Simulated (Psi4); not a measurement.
# BF3: property calculation

- system: BF3, SMILES FB(F)F
- method: B3LYP/cc-pVDZ, RKS (Psi4 1.11)

The geometry comes from this level: PBE0-D4/def2-TZVP.

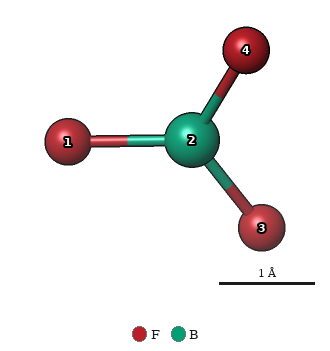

The structure (ball-and-stick view, seen at a tilt; atoms are numbered from 1 in the order of the input). Bond lengths as drawn: B–F 1.31 Å.

## Input (job.in)
```
memory 1.6 GB

molecule {
  0 1
  F      1.02776535     0.39824088     2.21906759
  B      0.00003779     0.00000000     0.00001890
  F     -0.50109868    -2.31209881    -0.73627509
  F     -0.52672336     1.91385793    -1.48279250
  units bohr
  symmetry c1
}

set basis cc-pVDZ
set puream true
set scf_type pk
set dft_radial_points 99
set dft_spherical_points 590

e, wfn = energy('b3lyp', return_wfn=True)
oeprop(wfn, 'DIPOLE', 'QUADRUPOLE', 'MULLIKEN_CHARGES', 'LOWDIN_CHARGES', title='B3LYP')
print_variables()
```

Run on 1 thread of Intel Xeon @ 2.70GHz, 189 GiB of memory available, shared host.

Command:
```bash
psi4 -i job.in -o job.out -n 1
```

## The program's output
```
Psi4 1.11 release

   => Loading Basis Set <=

    Name: CC-PVDZ
    Role: ORBITAL
    Keyword: BASIS

         ---------------------------------------------------------
                                   SCF
                              RKS Reference
                        1 Threads,   1525 MiB Core
         ---------------------------------------------------------

  ==> Geometry <==

    Molecular point group: c1
    Full point group: C1

    Geometry (in Bohr), charge = 0, multiplicity = 1:

       Center              X                  Y                   Z               Mass
    ------------   -----------------  -----------------  -----------------  -----------------
         F            1.027775069617     0.398240880000     2.219064530264    18.998403162730
         B            0.000047509617     0.000000000000     0.000015840264    11.009305360000
         F           -0.501088960383    -2.312098810000    -0.736278149736    18.998403162730
         F           -0.526713640383     1.913857930000    -1.482795559736    18.998403162730

  Running in c1 symmetry.

  Rotational constants: A =      0.34411  B =      0.34409  C =      0.17205 [cm^-1]
  Rotational constants: A =  10316.13909  B =  10315.60900  C =   5157.93702 [MHz]
  Nuclear repulsion =  111.109146357298144

  Charge       = 0
  Multiplicity = 1
  Electrons    = 32
  Nalpha       = 16
  Nbeta        = 16

  ==> Algorithm <==

  SCF Algorithm Type is PK.
  DIIS enabled.
  MOM disabled.
  Fractional occupation disabled.
  Guess Type is SAD.
  Energy threshold   = 1.00e-06
  Density threshold  = 1.00e-06
  Integral threshold = 1.00e-12

  ==> Primary Basis <==

  Basis Set: CC-PVDZ
    Blend: CC-PVDZ
    Number of shells: 24
    Number of basis functions: 56
    Number of Cartesian functions: 60
    Spherical Harmonics?: true
    Max angular momentum: 2

  ==> DFT Potential <==

   => LibXC <=

    Version 7.1.2

   => Composite Functional: B3LYP <=

    B3LYP Hyb-GGA Exchange-Correlation Functional

    Deriv               =              1
    GGA                 =           TRUE
    Meta                =          FALSE

    Exchange Hybrid     =           TRUE
    MP2 Hybrid          =          FALSE

   => Exchange Functionals <=

    0.0800   Slater exchange
    0.7200         Becke 88

   => Exact (HF) Exchange <=

    0.2000               HF

   => Correlation Functionals <=

    0.1900   Vosko, Wilk & Nusair (VWN5_RPA)
    0.8100   Lee, Yang & Parr

   => LibXC Density Thresholds  <==

    XC_HYB_GGA_XC_B3LYP:  1.00E-15

   => Molecular Quadrature <=

    Radial Scheme          =       TREUTLER
    Pruning Scheme         =           NONE
    Nuclear Scheme         =       TREUTLER

    Blocking Scheme        =         OCTREE
    BS radius alpha        =              1
    Pruning alpha          =              1
    Radial Points          =             99
    Spherical Points       =            590
    Total Points           =         225438
    Total Blocks           =           1709
    Max Points             =            256
    Max Functions          =             56
    Weights Tolerance      =       1.00E-15

  ==> Integral Setup <==

  Using in-core PK algorithm.
   Calculation information:
      Number of atoms:                   4
      Number of AO shells:              24
      Number of primitives:             88
      Number of atomic orbitals:        60
      Number of basis functions:        56

      Integral cutoff                 1.00e-12
      Number of threads:                 1

  Performing in-core PK
  Using 2548812 doubles for integral storage.
  We computed 44704 shell quartets total.
  Whereas there are 45150 unique shell quartets.

  ==> DiskJK: Disk-Based J/K Matrices <==

    J tasked:                  Yes
    K tasked:                  Yes
    wK tasked:                  No
    Memory [MiB]:              817
    Schwarz Cutoff:          1E-12

  Cached 100.0% of DFT collocation blocks in 0.319 [GiB].

  Minimum eigenvalue in the overlap matrix is 3.0323299160E-02.
  Reciprocal condition number of the overlap matrix is 9.3670978656E-03.
    Using symmetric orthogonalization.

  ==> Pre-Iterations <==

  SCF Guess: Superposition of Atomic Densities via on-the-fly atomic UHF (no occupation information).

   -------------------------
    Irrep   Nso     Nmo
   -------------------------
     A         56      56
   -------------------------
    Total      56      56
   -------------------------

  ==> Iterations <==

                        Total Energy        Delta E     RMS |[F,P]|

   @RKS iter SAD:  -324.05823838050929   -3.24058e+02   0.00000e+00
   @RKS iter   1:  -324.48169612554580   -4.23458e-01   9.64254e-03 ADIIS/DIIS
   @RKS iter   2:  -324.40631970731658    7.53764e-02   1.31709e-02 ADIIS/DIIS
   @RKS iter   3:  -324.56879588288263   -1.62476e-01   5.24936e-04 ADIIS/DIIS
   @RKS iter   4:  -324.56913009748257   -3.34215e-04   4.22724e-05 DIIS
   @RKS iter   5:  -324.56913169540229   -1.59792e-06   5.94368e-06 DIIS
   @RKS iter   6:  -324.56913173677424   -4.13719e-08   2.40757e-07 DIIS
  Energy and wave function converged.

  ==> Post-Iterations <==

   Electrons on quadrature grid:
      Ntotal   =   31.9999998768 ; deviation = -1.232e-07

    Orbital Energies [Eh]
    ---------------------

    Doubly Occupied:

       1A    -24.732975     2A    -24.732967     3A    -24.732965
       4A     -6.925802     5A     -1.275565     6A     -1.236608
       7A     -1.236600     8A     -0.607501     9A     -0.570229
      10A     -0.570225    11A     -0.531220    12A     -0.463691
      13A     -0.463689    14A     -0.453682    15A     -0.453677
      16A     -0.421804

    Virtual:

      17A      0.026682    18A      0.068250    19A      0.187522
      20A      0.187527    21A      0.243545    22A      0.446082
      23A      0.446106    24A      0.447807    25A      0.787176
      26A      0.787189    27A      0.844967    28A      0.970498
      29A      0.970501    30A      1.186257    31A      1.186265
      32A      1.210765    33A      1.239737    34A      1.239758
      35A      1.283396    36A      1.337574    37A      1.472309
      38A      1.472329    39A      2.116121    40A      2.116123
      41A      2.298618    42A      3.473853    43A      3.502382
      44A      3.502385    45A      3.511812    46A      3.513620
      47A      3.513625    48A      3.589674    49A      3.606027
      50A      3.809025    51A      3.809047    52A      3.942443
      53A      3.942465    54A      4.105045    55A      4.105081
      56A      4.140998

    Final Occupation by Irrep:
              A
    DOCC [    16 ]
    NA   [    16 ]
    NB   [    16 ]

  @RKS Final Energy:  -324.56913173677424

   => Energetics <=

    Nuclear Repulsion Energy =            111.1091463572981439
    One-Electron Energy =                -671.9113033267130959
    Two-Electron Energy =                 264.9885600412842450
    DFT Exchange-Correlation Energy =     -28.7555348086435494
    Empirical Dispersion Energy =           0.0000000000000000
    VV10 Nonlocal Energy =                  0.0000000000000000
    Total Energy =                       -324.5691317367742386

Computation Completed

Properties will be evaluated at   0.000000,   0.000000,   0.000000 [a0]

Properties computed using the SCF density matrix

 Multipole Moments:

 ------------------------------------------------------------------------------------
     Multipole            Electronic (a.u.)      Nuclear  (a.u.)        Total (a.u.)
 ------------------------------------------------------------------------------------

 L = 1.  Multiply by 2.5417464519 to convert [e a0] to [Debye]
 Dipole X            :          0.0000711           -0.0000102            0.0000609
 Dipole Y            :          0.0000030           -0.0000000            0.0000030
 Dipole Z            :          0.0000402           -0.0000034            0.0000368
 Magnitude           :                                                    0.0000712

 ------------------------------------------------------------------------------------

	total time  =          4 seconds =       0.07 minutes

Properties will be evaluated at   0.000000,   0.000000,   0.000000 [a0]

Properties computed using the B3LYP density matrix

 Multipole Moments:

 ------------------------------------------------------------------------------------
     Multipole            Electronic (a.u.)      Nuclear  (a.u.)        Total (a.u.)
 ------------------------------------------------------------------------------------

 L = 1.  Multiply by 2.5417464519 to convert [e a0] to [Debye]
 Dipole X            :          0.0000711           -0.0000102            0.0000609
 Dipole Y            :          0.0000030           -0.0000000            0.0000030
 Dipole Z            :          0.0000402           -0.0000034            0.0000368
 Magnitude           :                                                    0.0000712

 L = 2.  Multiply by 1.3450342976 to convert [e a0^2] to [Debye ang]
 Quadrupole XX       :        -27.8607573           14.2635510          -13.5972063
 Quadrupole XY       :         -5.1956269            5.0383274           -0.1572995
 Quadrupole XZ       :        -31.8398136           30.8758383           -0.9639753
 Quadrupole YY       :        -98.2331380           82.5052399          -15.7278981
 Quadrupole YZ       :          2.3368842           -2.2661100            0.0707743
 Quadrupole ZZ       :        -84.2910002           68.9853202          -15.3056800
 Traceless XX        :         42.2675412          -40.9878194            1.2797219
 Traceless YY        :        -28.1048395           27.2538696           -0.8509699
 Traceless ZZ        :        -14.1627017           13.7339498           -0.4287519

 ------------------------------------------------------------------------------------
  Mulliken Charges: (a.u.)
   Center  Symbol    Alpha    Beta     Spin     Total
       1     F     4.53845  4.53845  0.00000 -0.07690
       2     B     2.38463  2.38463  0.00000  0.23074
       3     F     4.53846  4.53846  0.00000 -0.07692
       4     F     4.53846  4.53846  0.00000 -0.07692

   Total alpha = 16.00000, Total beta = 16.00000, Total charge = -0.00000

  Lowdin Charges: (a.u.)
   Center  Symbol    Alpha    Beta     Spin     Total
       1     F     4.40726  4.40726  0.00000  0.18548
       2     B     2.77821  2.77821  0.00000 -0.55641
       3     F     4.40727  4.40727  0.00000  0.18547
       4     F     4.40727  4.40727  0.00000  0.18547

  Total alpha = 16.00000, Total beta = 16.00000, Total charge = -0.00000

  Variable Map:
  ----------------------------------------------------------------------------
  "CURRENT ENERGY"              =>    -324.569131736774
  "CURRENT REFERENCE ENERGY"    =>    -324.569131736774
  "DD SOLVATION ENERGY"         =>       0.000000000000
  "DFT FUNCTIONAL TOTAL ENERGY" =>    -324.569131736774
  "DFT TOTAL ENERGY"            =>    -324.569131736774
  "DFT VV10 ENERGY"             =>       0.000000000000
  "DFT XC ENERGY"               =>     -28.755534808644
  "GRID ELECTRONS ALPHA"        =>      15.999999938378
  "GRID ELECTRONS BETA"         =>      15.999999938378
  "GRID ELECTRONS TOTAL"        =>      31.999999876755
  "NUCLEAR REPULSION ENERGY"    =>     111.109146357298
  "ONE-ELECTRON ENERGY"         =>    -671.911303326713
  "PCM POLARIZATION ENERGY"     =>       0.000000000000
  "PE ENERGY"                   =>       0.000000000000
  "SCF ITERATION ENERGY"        =>    -324.569131736774
  "SCF ITERATIONS"              =>       6.000000000000
  "SCF TOTAL ENERGY"            =>    -324.569131736774
  "TWO-ELECTRON ENERGY"         =>     264.988560041284
  "XC GRID RADIAL POINTS"       =>      99.000000000000
  "XC GRID SPHERICAL POINTS"    =>     590.000000000000
  "XC GRID TOTAL POINTS"        =>  225438.000000000000

  Array Variable Map:
  ----------------------------------------------------------------------------
  "B3LYP DIPOLE"                =>       0.000060869177 ... 0.000036783229 1 by 3
  "B3LYP QUADRUPOLE"            =>     -13.597206270208 ... -15.305680044667 1 by 6
  "CURRENT DIPOLE"              =>       0.000060869177 ... 0.000036783229 1 by 3
  "SCF DIPOLE"                  =>       0.000060869177 ... 0.000036783229 1 by 3
  "SCF TOTAL ENERGIES"          =>    -324.058238380509 ... -324.569131736774 1 by 7

    Psi4 run time: 0:00:04.33
```

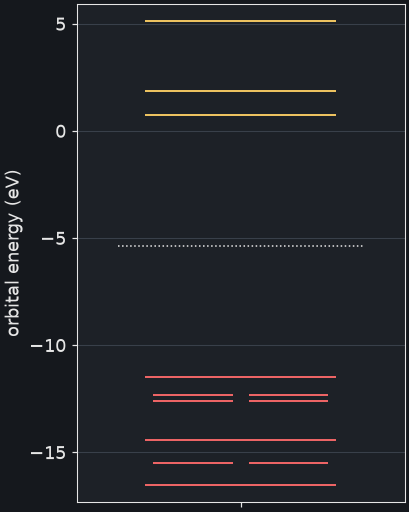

Orbital energies near the frontier; the dotted line parts filled from empty levels, and levels within 0.02 eV of each other stand side by side. Highest filled −11.48 eV, lowest empty 0.73 eV, 12.21 eV apart.

## Summary

- outcome: converged
- total energy: −324.569132 hartree
- basis functions: 56
- HOMO: −11.48 eV
- LUMO: 0.73 eV
- dipole moment: 0.00 D
- wall time: 6 s
- peak memory: 0.59 GiB
